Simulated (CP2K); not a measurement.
# 3-methoxypyridine: N 1s absorption

The N K edge of one free molecule of 3-methoxypyridine (C₆H₇NO), computed by linear-response time-dependent DFT in CP2K (PBE with 45 % exact exchange, aug-cc-pVDZ basis) at a relaxed geometry; the core level is corrected by the GW2X method. Each line is drawn as a Gaussian of 0.5 eV full width. The dashed line marks the ionisation threshold.

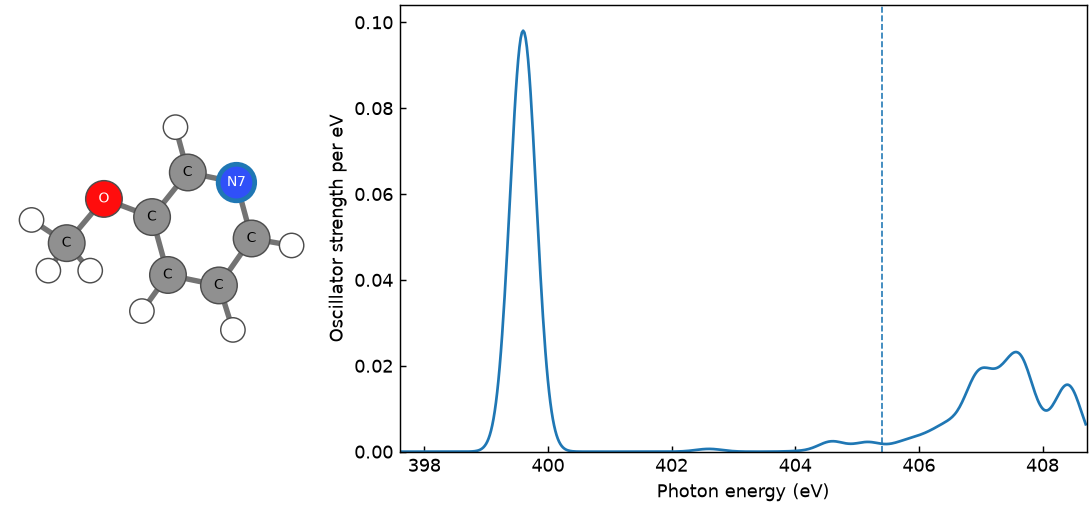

The first maximum lies at 399.6 eV, 5.8 eV below the threshold at 405.4 eV. N 1s lines computed in this way usually lie within about 1 eV of measured ones; vibrations are left out. Above the threshold the continuum is cut into single lines by the finite basis, so their positions mean little.

Run time: 55 s on 2 threads of Arm Neoverse V1, shared host (CP2K, core-level spectrum, PBEh(45%), all-electron, C6H7NO, 15 atoms, basis aug-cc-pVDZ).
